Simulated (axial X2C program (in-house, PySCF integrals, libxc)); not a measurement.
**Relativistic diatomic calculation, with input and output: SrGe**

System: SrGe, single determinant with Ω = 2 (not the lowest found). The distance is the PBE0 minimum at charge 0.
Method: expectation values, HF and Kohn-Sham, two-component X2C with atomic mean-field Coulomb and Gaunt terms, Sr dyall-cv3z, Ge dyall-cv3z (cores contracted) (axial X2C program (in-house, PySCF integrals, libxc)).

**Results in brief**

| quantity | value |
| --- | --- |
| outcome | converged; the levels of theory disagree widely |
| hardware | 1 thread of Arm Neoverse V2, 24 GiB of memory available, shared host |
| wall time | 6 s |
| peak memory | 0.52 GiB |

**Input file**
```
{"zs": [38, 32], "q": 0, "bas": ["dyall-cv3z", "dyall-cv3z"], "r0": 3.06, "levels": ["PBE0", "HF", "LDA", "r2SCAN", "PBE50"], "nst": 3}
```

The line is the task of a batch: nuclear charges, charge, bases, the levels to run, a first guess of the distance and further settings. This report covers the levels named above. The log is that of the reference distance, started from orbitals converged before.

The run was one of a batch that the task file lists, launched with:
```bash
python <driver script> task.json out
```

**The program's output**
```
two-component X2C + atomic mean field  PBE0
basis functions 241  fitting functions 1298  grid points 5806
iter        total energy     max residual
   1      -5275.699843422     8.82e-05
   2      -5275.699843430     1.01e-04
   3      -5275.699843600     1.90e-05
   4      -5275.699843610     1.80e-05
   5      -5275.699843616     6.60e-06
converged
one-electron -7750.85050735  Coulomb 2445.66778018  exact exchange -45.62293896  xc functional -139.93959006  nuclear repulsion 217.09834294  atomic mean-field constant -2.05293036
```

**Expectation values by level of theory**

| quantity | PBE0 | HF | LDA | r2SCAN | PBE50 |
| --- | --- | --- | --- | --- | --- |
| effective field for an electron dipole moment (GV/cm) | 0.155 | 0.324 | −0.0611 | 0.115 | 0.222 |
| field gradient at the first nucleus (a.u.) | −1.17 | −1.47 | −0.990 | −1.18 | −1.27 |
| field gradient at the second nucleus (a.u.) | −0.495 | −0.613 | −0.541 | −0.476 | −0.500 |
| A∥/gI, first nucleus (MHz) | 704 | 623 | 770 | 714 | 691 |
| A∥/gI, second nucleus (MHz) | −70.2 | −118 | −12.8 | −124 | −72.7 |

Each column comes from one determinant with 2 or more unpaired spinors, which can mix states, in a basis with contracted cores. The levels disagree widely: the effective field runs from −0.0611 to 0.324 GV/cm and A∥/gI at the second nucleus runs from −124 to −12.8 MHz. They may not all have settled in the same state, and these values aren't reliable properties of the molecule.

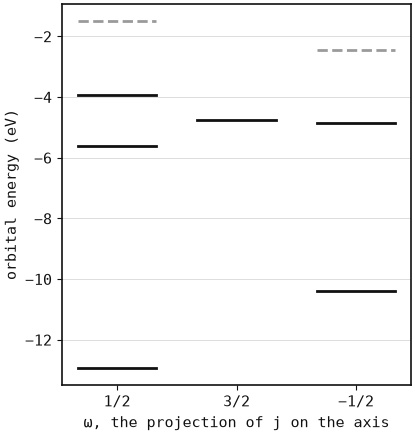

Figure 1. Orbital energies (PBE0) near the frontier at 2.96 Å, filled (solid) and empty (dashed). The highest filled spinor (1/2; 55 % Sr s, 19 % Sr p) lies at −3.94 eV, the lowest empty one (−1/2; 63 % Sr s, 30 % Ge p) at −2.44 eV.
